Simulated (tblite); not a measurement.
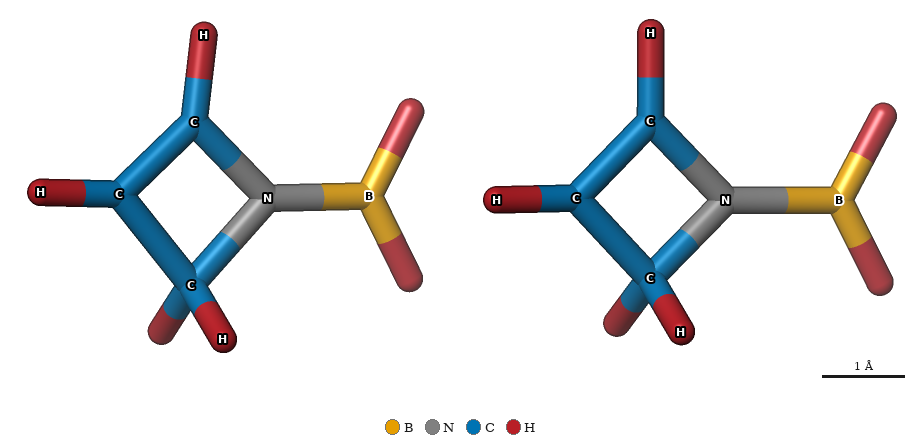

Two geometries of C3H6BN, drawn at one scale. One is the start of a relaxation, the other its converged end. Style: stick. Shown at a tilt.

Theory: GFN2-xTB geometry optimisation, gas phase in tblite 0.8.0. 

Which geometry has the lower energy?

The left one is the relaxed one. An H atom moves most after the best rigid fit: 0.18 Å. Largest moves by element: H 0.18 Å, B 0.15 Å, C 0.08 Å, N 0.03 Å. Some distances before and after: B–N 1.532 → 1.378 Å, C–C 1.433 → 1.507 Å, C–N 1.404 → 1.475 Å, C–N 1.449 → 1.400 Å. Among the angles between lasting bonds that change: N–C–C 93.1° → 85.9°, N–C–H 133.7° → 126.6°, C–C–H 132.7° → 137.7°. After 27 geometry steps the energy has fallen by 75.5 kJ/mol.

Time and hardware: the GFN2-xTB geometry optimisation behind this (11 atoms in its input) took 0.16 s (wall time) on one thread of Arm Neoverse N1, with a peak memory of 0.18 GiB. The host was shared, so the time is rough.
